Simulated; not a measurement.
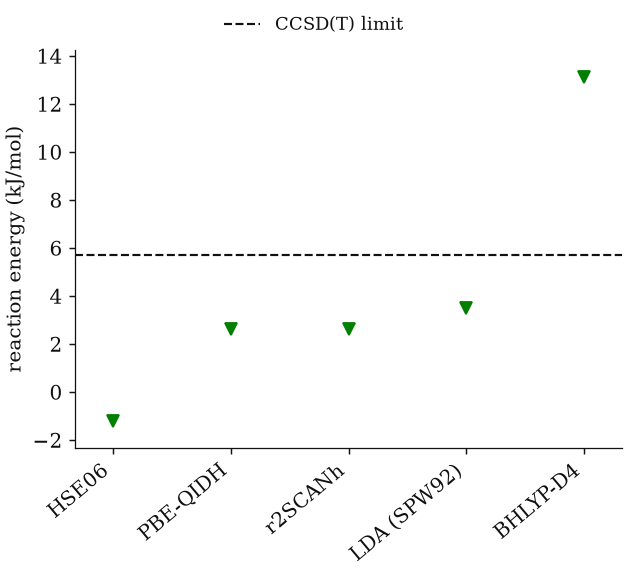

Electronic reaction energy of SiPNH₆S ([SiH3]NPS) + BNH₄ (BN) → BPNH₅S (NBPS) + SiNH₅ (N[SiH3]) (SMILES in brackets) at several levels (functionals in def2-TZVPP unless a basis is named), isolated molecules at PBE0-D4 triple-zeta geometries, minima by their frequencies, no zero-point or thermal terms. The line is frozen-core CCSD(T) at the basis limit (MP2 extrapolated from triple and quadruple zeta, plus CCSD(T) less MP2 in a smaller set). PBE-QIDH holds a correlation term that converges slowly with the basis, so part of the distance to the limit is basis error. No dispersion term is added to HSE06, PBE-QIDH and r2SCANh.

Which level comes closest to the line (CCSD(T) limit), and which misses most?

Answer. Closest LDA (SPW92) (3.5 kJ/mol), against 5.7 kJ/mol; farthest BHLYP-D4 (13.1 kJ/mol).

Give the values.

Answer.
```csv
level,kJ/mol,less CCSD(T) limit
HSE06,−1.2,−6.9
PBE-QIDH,2.6,−3.1
r2SCANh,2.6,−3.1
LDA (SPW92),3.5,−2.2
BHLYP-D4,13.1,7.4
CCSD(T) limit,5.7,0.0
```

Note: one conformer of each flexible molecule.
